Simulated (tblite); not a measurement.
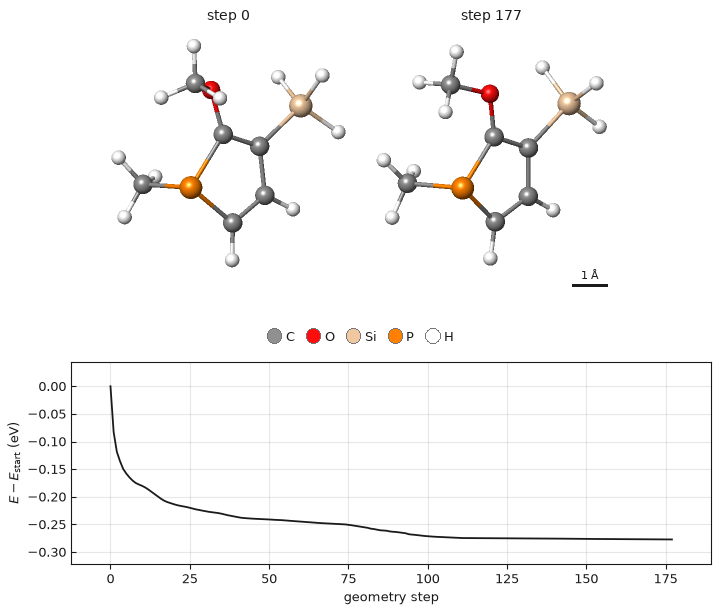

First and last geometry of a relaxation of C₆H₁₁OPSi, with the history of the run. The picture is a ball-and-stick view, seen at a tilt.

Method: GFN2-xTB geometry optimisation, gas phase in tblite. 

> Read the history and describe the run.

It converged. The largest move after the best rigid fit is that of an H atom, 1.19 Å. Largest moves by element: H 1.19 Å, O 0.54 Å, C 0.39 Å, P 0.27 Å, Si 0.17 Å. Some distances before and after: C–P 1.867 → 1.803 Å, C–P 1.875 → 1.835 Å, C–Si 1.834 → 1.873 Å, C–O 1.441 → 1.404 Å. Bond angles that change, for instance: Si–C–C 119.4° → 125.8°, C–O–C 113.2° → 116.9°, P–C–H 125.7° → 122.4°. Among other motions, torsion angles change about C–O by about 50°. The energy falls by 0.277 eV in 177 geometry steps. Cost: 2 s on 1 thread of Intel(R) Xeon(R) Platinum 8375C CPU @ 2.90GHz, on a shared host.

```csv
step,"E − E(0), eV"
0,0.0000
1,-0.0830
2,-0.1184
3,-0.1355
4,-0.1496
5,-0.1581
6,-0.1650
7,-0.1708
8,-0.1752
9,-0.1779
10,-0.1804
19,-0.2117
28,-0.2241
36,-0.2321
45,-0.2397
54,-0.2423
63,-0.2462
72,-0.2492
80,-0.2552
89,-0.2634
98,-0.2702
107,-0.2736
115,-0.2749
124,-0.2752
133,-0.2755
142,-0.2758
151,-0.2764
159,-0.2766
168,-0.2769
177,-0.2773
```
